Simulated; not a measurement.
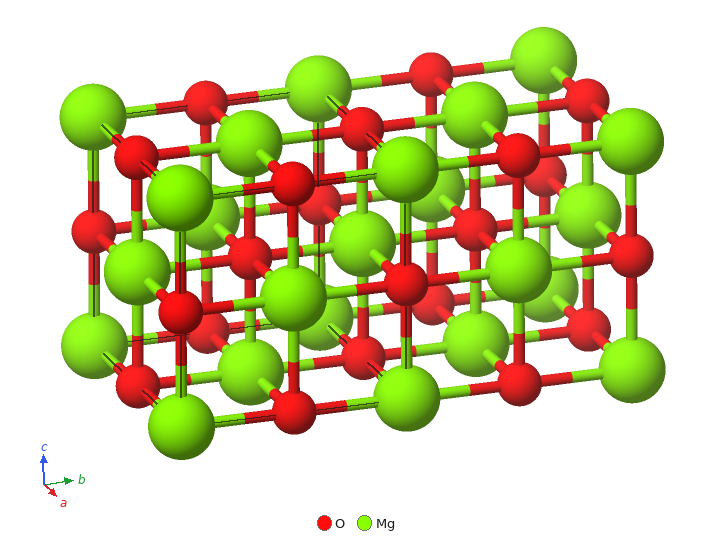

This ball-and-stick model is shown from a general direction. The solid frame is a single drawn cell (a repeat of the simulation cell) within a 1×2×1 block.

MgO, a = 4.25 Å, b = 4.25 Å, c = 4.25 Å, α = 91.00°, β = 91.00°, γ = 91.00°.

Setup: DFT, r2SCAN, plane waves, PAW; 500 eV cutoff, k-points about 0.32 Å⁻¹ apart, no spin polarisation.

> Metal or not?

An insulator at this level, with a gap of 5.22 eV, direct.

> What is the optical dielectric constant?

ε∞ averages 3.0.

The starting point was a structure type filled with these elements by a generator (whether the compound takes this form wasn't checked). The cell was then strained or its atoms displaced on purpose. It was the input of a calculation with the program.

Time and hardware: the run behind this (2 atoms in its input) needed 16 s of wall time on 2 threads of AMD EPYC 7R13 (Zen 3), with a peak memory of 0.82 GiB. The host was shared, and the program was a development build.
